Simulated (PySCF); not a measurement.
**CH10OSi3: density, localisation and related maps**

```yaml
atoms:
  - { symbol: O, position_ang: [1.7551, -1.7768, -0.4813] }
  - { symbol: Si, position_ang: [0.6601, -0.5715, -0.6536] }
  - { symbol: Si, position_ang: [1.8888, 1.2872, -0.0893] }
  - { symbol: C, position_ang: [-0.8552, -0.8854, 0.4646] }
  - { symbol: Si, position_ang: [-2.1965, 0.4515, 0.3956] }
  - { symbol: H, position_ang: [1.5284, -2.6966, -0.5932] }
  - { symbol: H, position_ang: [0.1483, -0.6296, -2.0377] }
  - { symbol: H, position_ang: [3.1835, 1.3678, -0.7727] }
  - { symbol: H, position_ang: [2.1863, 1.3885, 1.3453] }
  - { symbol: H, position_ang: [1.1678, 2.5168, -0.4405] }
  - { symbol: H, position_ang: [-0.5171, -0.9863, 1.4978] }
  - { symbol: H, position_ang: [-1.3070, -1.8455, 0.2057] }
  - { symbol: H, position_ang: [-2.7369, 0.5448, -0.9626] }
  - { symbol: H, position_ang: [-3.2889, 0.1035, 1.3120] }
  - { symbol: H, position_ang: [-1.6212, 1.7396, 0.7881] }
```

Geometry: GFN2-xTB.

Level of theory: PBE0/pcSseg-1, SCF density, gas phase, non-relativistic (PySCF 2.14.0).

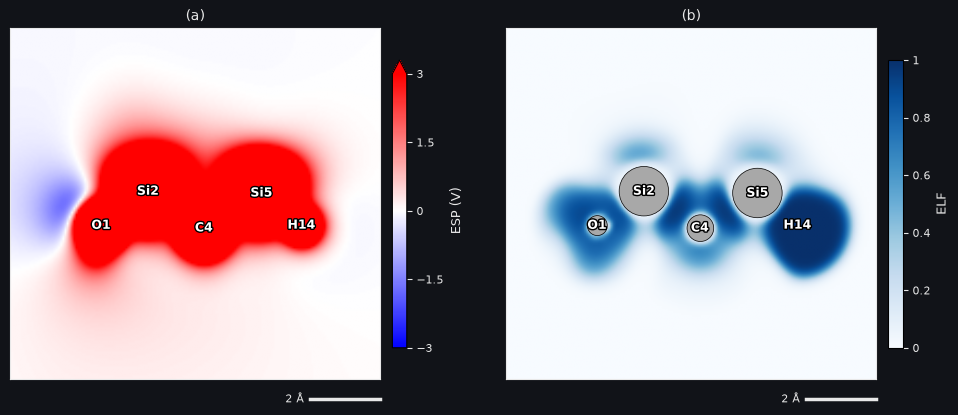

Figure 1. (a) electrostatic potential; (b) electron localisation function on the plane of atoms C4, Si5 and H14. Grey discs cover the atomic cores in the ELF map.

> Interpret the plot.

The plane passes through O, Si, C and H nuclei.
Si–O (1.64 Å): the ELF peaks at about 0.85 between the atoms; a shared but strongly polarised pair.
C–Si (1.90 Å): the ELF peaks at about 0.95 between the atoms (a covalent bond).
Si–H (1.47 Å): the ELF climbs to about 1 towards the hydrogen, as it does in any bond to H.
The ELF also peaks beside O1, away from the bonds: lone-pair regions.
In this plane, outside the dense part of the molecule, the potential is most negative (−1.7 V) near O1.

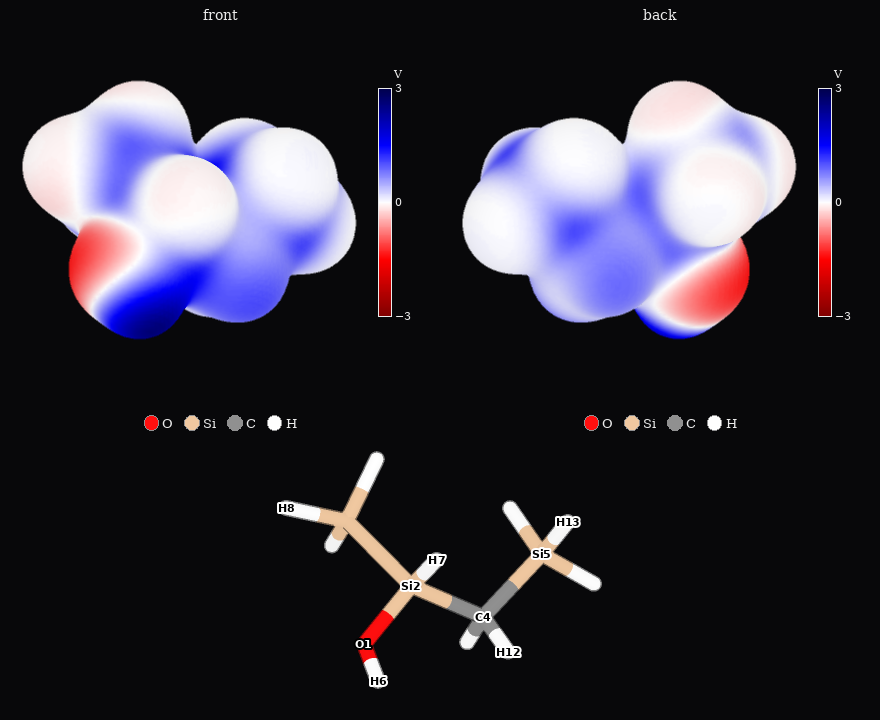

Figure 2. The molecular electrostatic potential painted on the density surface at 0.002 e/bohr³, seen from the front and from behind; red is negative and blue positive. The bare structure is drawn below in the same view.

> Where is the surface potential most negative and most positive?

The most negative region (about −1.3 V) lies over O1, the most positive (about +2.5 V) over H6. O1 is a likely acceptor of a hydrogen bond.

The PBE0/pcSseg-1 NMR shielding run behind this (15 atoms in its input) took 45 s on one thread of Arm Neoverse N1, with a peak memory of 0.73 GiB. The host was shared with other jobs, which can slow a run.
